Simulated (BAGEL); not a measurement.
**One shape, several levels: triplet GaAlNH5**

We compute a comparison of 5 runs (UHF/3-21G, ROHF/6-31G*, UHF/6-31G*, ROHF/cc-pVDZ, UHF/cc-pVDZ) of triplet GaAlNH5. 

The results are computed with BAGEL 1.2.2.

1 further run of the same task is left out (it didn't finish).

## 1. The structure to begin with

GaAlNH5 has 8 atoms, charge 0, and is taken as a triplet. SMILES of the parent species: `[NH2][GaH][AlH2]`. Geometry: a GFN2-xTB relaxation, a rough one for these elements and not checked as a minimum. That shape belongs to the parent species and isn't relaxed for this state.

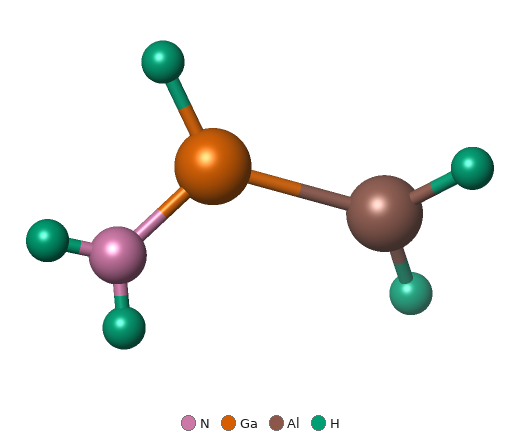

Viewed from a chosen angle; nitrogen pink, gallium orange, aluminium brown, hydrogen teal.

## 2. The energy at UHF/3-21G (density fitting with qzvpp-jkfit) (run 1)

job.json

```json
{ "bagel" : [

{
  "title" : "molecule",
  "basis" : "3-21g",
  "df_basis" : "qzvpp-jkfit",
  "angstrom" : true,
  "geometry" : [
    { "atom" : "N", "xyz" : [   -1.836130,    0.126470,    0.129860 ] },
    { "atom" : "Ga", "xyz" : [   -0.122990,    0.780860,    0.122900 ] },
    { "atom" : "Al", "xyz" : [    1.896940,   -0.696930,   -0.231090 ] },
    { "atom" : "H", "xyz" : [   -2.681400,    0.674980,    0.250060 ] },
    { "atom" : "H", "xyz" : [   -2.118380,   -0.831110,   -0.056500 ] },
    { "atom" : "H", "xyz" : [   -0.251300,    2.369850,    0.445800 ] },
    { "atom" : "H", "xyz" : [    3.158310,   -0.639250,    0.690320 ] },
    { "atom" : "H", "xyz" : [    1.954950,   -1.784880,   -1.351350 ] }
  ]
},
{
  "title" : "uhf",
  "charge" : 0,
  "nopen" : 2
},
{
  "title" : "print",
  "file" : "orbitals.molden",
  "orbitals" : true
}

]}
```

Command:

```sh
$ BAGEL_NUM_THREADS=1 BAGEL job.json > job.out
```

Log:

```text
* using 1 threads per process

  ===============================================================
  ===============================================================

  *** Geometry ***

  { "atom" : "N", "xyz" : [     -3.469783,      0.238994,      0.245400 ] },
  { "atom" : "Ga", "xyz" : [     -0.232417,      1.475612,      0.232247 ] },
  { "atom" : "Al", "xyz" : [      3.584697,     -1.317007,     -0.436697 ] },
[... 4 lines of this table left out ...]
  { "atom" : "H", "xyz" : [      3.694320,     -3.372934,     -2.553681 ] },

  Number of auxiliary basis functions:      561

  Since a DF basis is specified, we compute 2- and 3-index integrals:
    o Being stored without compression. Storage requirement is 0.013 GB

  Number of basis functions:       54
  Number of electrons      :       56

    * METHOD: MOLECULE                             0.36

  *** Open-shell HF ***

  === Nuclear Repulsion ===
   216.8719510489

      * DIIS with orbital gradients will be used.

  === UHF iteration (3-21g) ===
      0      -2211.20097516          0.04849923           0.15
      1      -2211.29973507          0.03175117           0.13
      2      -2211.33281809          0.02111255           0.14
[... 19 lines of this table left out ...]
     22      -2211.35524333          0.00000001           0.15
    * SCF iteration converged.

    * S^2 (UHF) is 2.0126

    * Permanent dipole moment:
           (    1.336663,    -0.541735,    -0.062491) a.u.

    * METHOD: UHF                                  3.45

    * METHOD: PRINT                                0.01

  ===============================================================
```

Wall time 4.2 s (1 thread of Intel Xeon Platinum 8375C at 2.90GHz (Ice Lake), shared host); peak memory 0.11 GiB.

## 3. The energy at ROHF/6-31G(d) (density fitting with qzvpp-jkfit, spherical functions) (run 2)

input.json

```json
{ "bagel": [

{
  "title": "molecule",
  "basis": "6-31gs.json",
  "df_basis": "qzvpp-jkfit",
  "angstrom": true,
  "geometry": [
    { "atom": "N", "xyz": [      -1.836130,       0.126470,       0.129860 ] },
    { "atom": "Ga", "xyz": [      -0.122990,       0.780860,       0.122900 ] },
    { "atom": "Al", "xyz": [       1.896940,      -0.696930,      -0.231090 ] },
    { "atom": "H", "xyz": [      -2.681400,       0.674980,       0.250060 ] },
    { "atom": "H", "xyz": [      -2.118380,      -0.831110,      -0.056500 ] },
    { "atom": "H", "xyz": [      -0.251300,       2.369850,       0.445800 ] },
    { "atom": "H", "xyz": [       3.158310,      -0.639250,       0.690320 ] },
    { "atom": "H", "xyz": [       1.954950,      -1.784880,      -1.351350 ] }
  ]
},

{ "title": "rohf", "nopen": 2 },

{ "title": "print", "file": "orbitals.molden", "orbitals": true }

]}
```

The basis set 6-31G* is read from a file made from the Basis Set Exchange's data (not shown).

Command:

```sh
$ BAGEL_NUM_THREADS=1 BAGEL input.json > input.out
```

Log:

```text
* using 1 threads per process

  ===============================================================
  ===============================================================

  *** Geometry ***

  { "atom" : "N", "xyz" : [     -3.469783,      0.238994,      0.245400 ] },
  { "atom" : "Ga", "xyz" : [     -0.232417,      1.475612,      0.232247 ] },
  { "atom" : "Al", "xyz" : [      3.584697,     -1.317007,     -0.436697 ] },
[... 4 lines of this table left out ...]
  { "atom" : "H", "xyz" : [      3.694320,     -3.372934,     -2.553681 ] },

  Number of auxiliary basis functions:      561

  Since a DF basis is specified, we compute 2- and 3-index integrals:
    o Being stored without compression. Storage requirement is 0.025 GB

  Number of basis functions:       74
  Number of electrons      :       56

    * METHOD: MOLECULE                             0.52

  *** Open-shell HF ***

  === Nuclear Repulsion ===
   216.8719510489

      * DIIS with orbital gradients will be used.

  === ROHF iteration (6-31gs.json) ===
      0      -2221.88163756          0.04058464           0.20
      1      -2222.00759832          0.02940391           0.20
      2      -2222.05814985          0.02045795           0.20
[... 17 lines of this table left out ...]
     20      -2222.10279523          0.00000001           0.20
    * SCF iteration converged.

    * S^2 (ROHF) is 2.0000

    * Permanent dipole moment:
           (    0.844922,    -0.286342,    -0.016089) a.u.

    * METHOD: ROHF                                 4.57

    * METHOD: PRINT                                0.02

  ===============================================================
```

Run time: 5.4 s. Hardware: 1 thread of Intel Xeon Platinum 8375C at 2.90GHz (Ice Lake), shared host; peak memory 0.14 GiB.

Runs 3 to 4 aren't shown in full; the table further down has their settings and results.

## 4. A single-point energy at UHF/cc-pVDZ (density fitting with qzvpp-jkfit) (run 5)

job.json

```json
{ "bagel": [

{
  "title": "molecule",
  "basis": "cc-pvdz.json",
  "df_basis": "qzvpp-jkfit",
  "angstrom": "true",
  "geometry": [
    { "atom": "N", "xyz": [   -1.836130,    0.126470,    0.129860 ] },
    { "atom": "Ga", "xyz": [   -0.122990,    0.780860,    0.122900 ] },
    { "atom": "Al", "xyz": [    1.896940,   -0.696930,   -0.231090 ] },
    { "atom": "H", "xyz": [   -2.681400,    0.674980,    0.250060 ] },
    { "atom": "H", "xyz": [   -2.118380,   -0.831110,   -0.056500 ] },
    { "atom": "H", "xyz": [   -0.251300,    2.369850,    0.445800 ] },
    { "atom": "H", "xyz": [    3.158310,   -0.639250,    0.690320 ] },
    { "atom": "H", "xyz": [    1.954950,   -1.784880,   -1.351350 ] }
  ]
},
{ "title": "uhf", "nopen": 2 },
{ "title": "print", "file": "orbitals.molden", "orbitals": "true" }

]}
```

The basis set cc-pVDZ is read from a file made from the Basis Set Exchange's data (not shown).

Command:

```sh
$ BAGEL_NUM_THREADS=1 BAGEL job.json > job.out
```

Log:

```text
* using 1 threads per process

  ===============================================================
  ===============================================================

  *** Geometry ***

  { "atom" : "N", "xyz" : [     -3.469783,      0.238994,      0.245400 ] },
  { "atom" : "Ga", "xyz" : [     -0.232417,      1.475612,      0.232247 ] },
  { "atom" : "Al", "xyz" : [      3.584697,     -1.317007,     -0.436697 ] },
[... 4 lines of this table left out ...]
  { "atom" : "H", "xyz" : [      3.694320,     -3.372934,     -2.553681 ] },

  Number of auxiliary basis functions:      561

  Since a DF basis is specified, we compute 2- and 3-index integrals:
    o Being stored without compression. Storage requirement is 0.032 GB

  Number of basis functions:       84
  Number of electrons      :       56

    * METHOD: MOLECULE                             0.47

  *** Open-shell HF ***

  === Nuclear Repulsion ===
   216.8719510489

      * DIIS with orbital gradients will be used.

  === UHF iteration (cc-pvdz.json) ===
      0      -2222.12130193          0.03458763           0.20
      1      -2222.26497393          0.02919203           0.20
      2      -2222.33089460          0.01798174           0.19
[... 20 lines of this table left out ...]
     23      -2222.38541605          0.00000001           0.19
    * SCF iteration converged.

    * S^2 (UHF) is 2.0110

    * Permanent dipole moment:
           (    0.836810,    -0.278019,    -0.020744) a.u.

    * METHOD: UHF                                  5.07

    * METHOD: PRINT                                0.01

  ===============================================================
```

Run time: 6 s. Hardware: 1 thread of Intel Xeon Platinum 8375C at 2.90GHz (Ice Lake), shared host; peak memory 0.15 GiB.

## 5. Overview of the runs

```csv
run,level,energy (Eh),dipole moment (D),⟨S²⟩,wall time
1,UHF/3-21G (density fitting with qzvpp-jkfit),-2211.355243,3.67,2.013,4.2 s
2,"ROHF/6-31G* (density fitting with qzvpp-jkfit, spherical functions)",-2222.102795,2.27,2.000,5.4 s
3,"UHF/6-31G* (density fitting with qzvpp-jkfit, spherical functions)",-2222.104721,2.46,2.010,6.6 s
4,ROHF/cc-pVDZ (density fitting with qzvpp-jkfit),-2222.383413,2.07,2.000,5.7 s
5,UHF/cc-pVDZ (density fitting with qzvpp-jkfit),-2222.385416,2.24,2.011,6 s
```

## 6. Outcome

| quantity | value |
| --- | --- |
| run 5: total energy | -2222.38542 Eh |
| run 5: dipole moment | 2.24 D |
| run 5: ⟨S²⟩ | 2.011 |

What this shows: The dipole moment (its size) runs from 2.07 D (ROHF/cc-pVDZ) to 3.67 D (UHF/3-21G). The two ends differ in method and basis. All runs together took 28 s, the longest 6.6 s.
